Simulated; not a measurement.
# Ligand exchange: C2HF + B(CH3)2(SH) → C2H2S + B(CH3)2F

Species: C2HF (fluoroacetylene) `C#CF`, singlet; B(CH3)2(SH), singlet; C2H2S (ethynethiol) `C#CS`, singlet; B(CH3)2F, singlet. The partners trade F for SH: C–F and B–SH bonds give way to C–SH and B–F.

Shapes, held fixed at every level: PBE0-D4/def2-TZVP. Programs: an electronic-structure code. The zero-point and thermal change to 298 K, harmonic and unscaled (PBE0-D4/def2-TZVP), is -2.2 kJ/mol.

```csv
level,kind,ΔH(298 K) (kJ/mol),less CCSD(T)/CBS estimate,core time (sum over the molecules)
HF/def2-TZVPP,Hartree–Fock,-172.2,-9.5,–
BHLYP-D4/def2-TZVPP,global hybrid,-164.8,-2.1,26 s
r2SCAN0-D4/def2-TZVPP,global hybrid,-159.6,+3.1,36 s
wB97M-V/def2-TZVPP,range-separated hybrid,-158.8,+3.9,80 s
wB97X-V/def2-TZVPP,range-separated hybrid,-155.9,+6.8,60 s
CCSD(T)/def2-SVP,coupled cluster or CI,-149.9,+12.8,21 s
CCSD(T)/def2-TZVPP,coupled cluster or CI,-160.8,+1.9,7.8 min
CCSD(T)/CBS estimate,coupled cluster or CI,-162.7,0.0,14 min
```

The highest level, CCSD(T)/CBS estimate, gives ΔH(298 K) = -162.7 kJ/mol; the levels span -172.2 to -149.9. The column of differences is taken from that level and isn't an error. No measured value is set beside it here. The CBS estimate extrapolates MP2 from def2-TZVPP and def2-QZVPP and adds CCSD(T) − MP2 in the triple-zeta set, cores frozen. Core time is wall time times threads, on shared x86 and Arm servers, and rough.

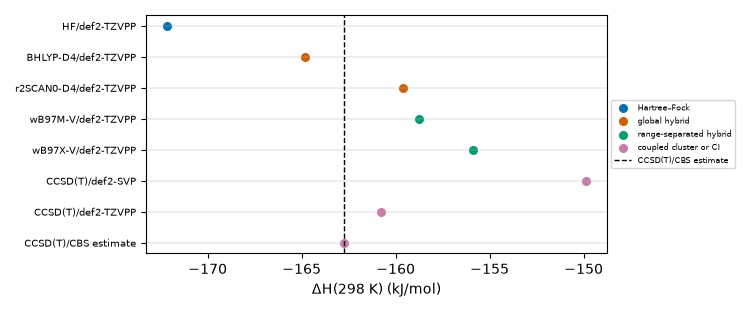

The values of the table, level by level.

Timing: 28 of the runs behind this (inputs of 4 to 11 atoms) needed 0.8 s to 2.7 min of wall time each (median 5.8 s), on 2 to 4 threads of AMD EPYC 7R13 or Arm Neoverse V2 (where recorded). Among them: CCSD(T)/def2-SVP single point (4 runs), 0.8 to 4.4 s each; PBE0-D4/def2-TZVP vibrational analysis (4 runs), 20 s to 2.7 min each. Each time covers all that its run computed. Some hosts were shared, and the program was a development build.
